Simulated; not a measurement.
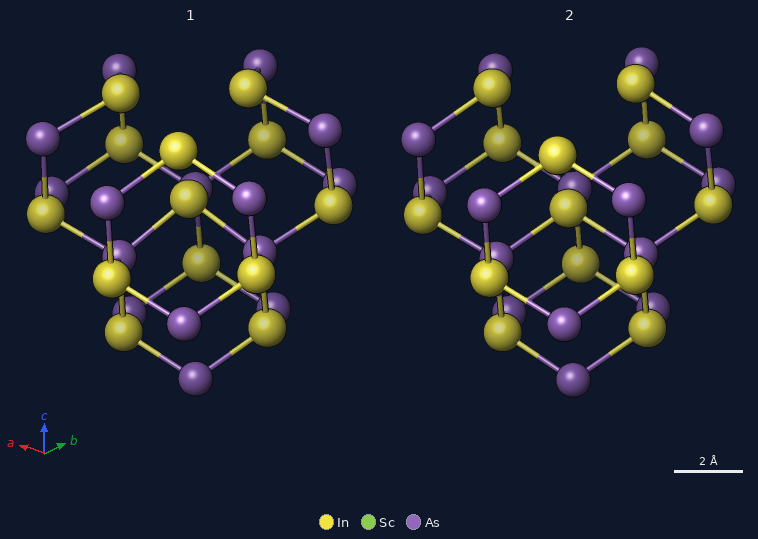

Two geometries of a defect cell of composition In₃₁ScAs₃₁, drawn at one scale. One is the start of a relaxation, the other its converged end. The picture is a ball-and-stick view of the atoms within 5.8 Å of the atom that moves most (axes of the cell of the calculation (origin shifted)), seen from a free direction.

Computed with an electronic-structure code, DFT, PBEsol, PAW, plane waves. (plane-wave cutoff 420 eV; k-point mesh 1 × 1 × 1; mesh shifted by (0.25, 0.25, 0.25); collinear spin; atoms relaxed in a fixed cell; force threshold 0.03 eV/Å; at most 80 steps)

Question: Which geometry has the lower energy?

Answer: Structure 1 is the relaxed one. The energy falls by 0.754 eV per cell of the calculation in 3 geometry steps. The largest force component goes from 0.81 to 0.015 eV/Å. An In atom moves most: 0.34 Å along [1 1 1]. By element the largest moves are In 0.34 Å, As 0.12 Å, Sc 0.12 Å. The cell stays as it was. Some distances before and after: As–In 2.576 → 2.695 Å, As–In 2.737 → 2.643 Å, As–In 2.596 → 2.684 Å, As–In 2.716 → 2.642 Å. Bond angles that change, for instance: As–In–As 110.7° → 102.4°, In–As–In 109.1° → 117.0°, In–As–In 110.0° → 117.2°.

The PBEsol relaxation behind this (63 atoms in its input) took 7.9 s of wall time on one NVIDIA GB200 GPU, with 8 threads of Arm Neoverse V2. Launch command: `dft run in.yaml --threads 8 --pin off --max-ram 118750MiB --runs-dir r --events-out ev --progress --plain --backend cuda --devices 0, --max-vram 170GiB`. The host was shared with other jobs. The program was a development build.
